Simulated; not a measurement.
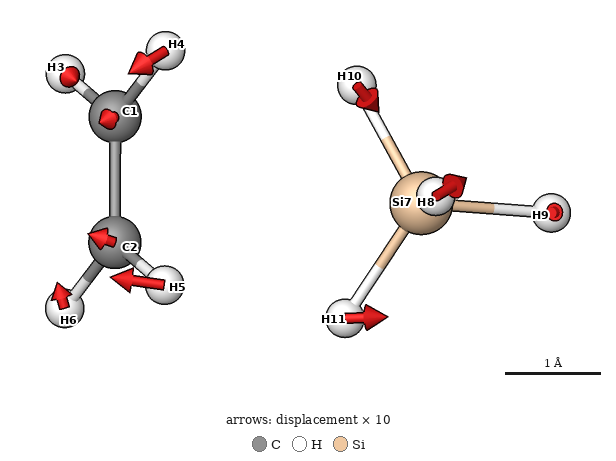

This is a relaxation of C$_{2}$H$_{8}$Si. The starting structure is drawn; red arrows show the displacements, magnified 10 times. The two geometries are superimposed by the best rigid fit.

Style: ball-and-stick. Shown from a free direction.

All numbers below come from RKS PBE0-D4/def2-TZVP. Settings: force threshold 0.005 eV/Å; at most 200 steps.

> Atoms of which element are displaced furthest, and by how much?

Hydrogen: up to 0.059 Å, against 0.034 Å for silicon.

> Describe the change and its energy.

The energy falls by 4.44 kJ/mol in 7 accepted moves (8 points after the start). Largest force component: 0.53 eV/Å at the start, 0.0025 eV/Å at the end. The line search rejected the trial step at point 2 of the run. The atom that moves furthest after the best rigid fit is H5 (0.059 Å). Largest moves by element: H 0.059 Å, Si 0.034 Å, C 0.032 Å. Some distances before and after: C1–H3 1.103 → 1.085 Å, Si7–H9 1.506 → 1.487 Å, C1–C2 1.342 → 1.323 Å, Si7–H10 1.502 → 1.484 Å. The run took 14 s on 4 threads of Arm Neoverse V1 (shared host).

Limits of the set-up: the start holds two separate molecules, 3.2 Å apart at their closest, whose relative position is a soft coordinate.
